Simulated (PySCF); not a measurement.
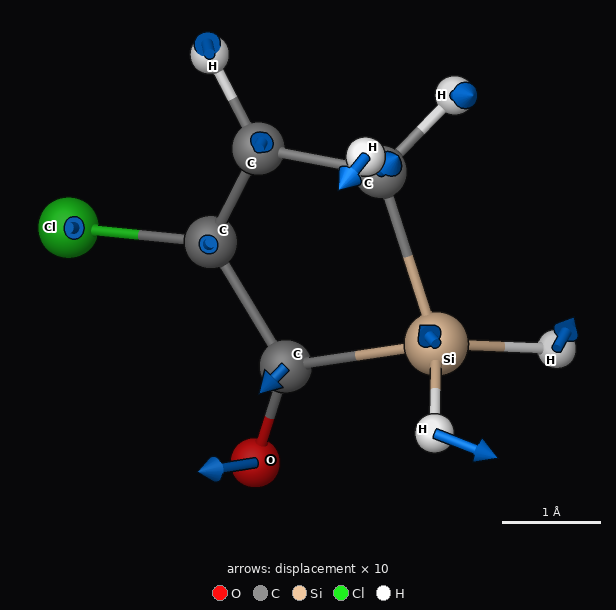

A relaxation of C₄H₅ClOSi. The starting structure is drawn; blue arrows show the displacements, magnified 10 times. The two geometries are superimposed by the best rigid fit.

Style: ball-and-stick. Shown at a tilt.

The start comes from GFN2-xTB. Its atoms were then displaced at random by about 0.01 Å.

All numbers below come from PySCF, PBE0-D3(BJ)/def2-SVP geometry optimisation, gas phase. 

**What happened in the run?**

The atom that moves furthest after the best rigid fit is the O atom (0.078 Å). Largest moves by element: O 0.078 Å, H 0.072 Å, C 0.048 Å, Si 0.039 Å, Cl 0.031 Å. Near-neighbour distances that change, for instance: H–Si 1.428 → 1.490 Å, C–C 1.461 → 1.504 Å, C–O 1.240 → 1.206 Å, H–Si 1.459 → 1.491 Å. Bond angles that change, for instance: H–C–H 102.6° → 105.8°, C–Si–C 90.2° → 93.3°, H–Si–H 113.5° → 110.4°. The energy falls by 3.83 kcal/mol in 6 geometry steps. Cost: 56 s on 1 thread of Arm Neoverse V1 (shared host).
